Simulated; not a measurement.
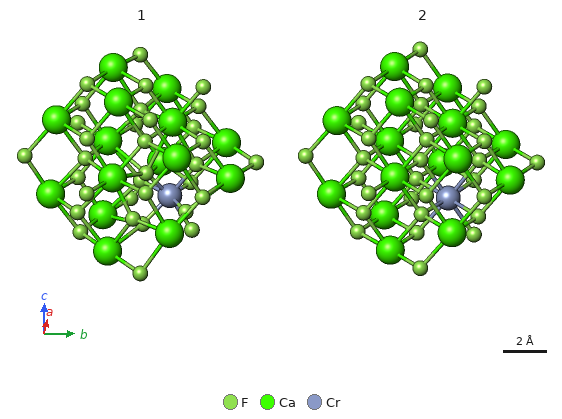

Two geometries of a defect cell of composition F₆₄Ca₃₁Cr (cell charge +2), drawn at one scale. One is the start of a relaxation, the other its converged end. The picture is a ball-and-stick view of the atoms within 5.8 Å of the atom that moves most (axes of the cell of the calculation (origin shifted)), seen from a free direction.

Theory: DFT, PBEsol, PAW, plane waves. (plane-wave cutoff 420 eV; k-point mesh 1 × 1 × 1; mesh shifted by (0.25, 0.25, 0.25); no spin polarisation; atoms relaxed in a fixed cell; force threshold 0.03 eV/Å; at most 80 steps)

Q: Which one is relaxed?

A: Structure 1 is the relaxed one. The energy falls by 5.402 eV per cell of the calculation in 11 geometry steps. Largest force component: 1.5 eV/Å at the start, 0.021 eV/Å at the end. The largest move is that of an F atom, 0.70 Å along [−1 1 −2]. Largest moves by element: F 0.70 Å, Cr 0.27 Å, Ca 0.18 Å. The cell stays as it was. Among the contacts that change: Cr–F 2.349 → 3.271 Å, Cr–F 2.389 → 1.836 Å, Cr–F 2.364 → 1.862 Å, Cr–F 2.306 → 1.836 Å. Bonds break, among them: Cr–F (2.35 → 3.27 Å). Bond angles that change, for instance: Ca–F–Cr 109.3° → 139.2°, Ca–F–Ca 108.7° → 89.7°, Ca–F–Ca 110.8° → 95.8°. Cost: 15 s on 1 × NVIDIA GB200 with 8 threads of Arm Neoverse-V2, peak memory 2 GiB.

Limits of the set-up: an element that often carries a moment was run without spin polarisation; the cell is charged, on a uniform background, and energies carry no finite-size correction.
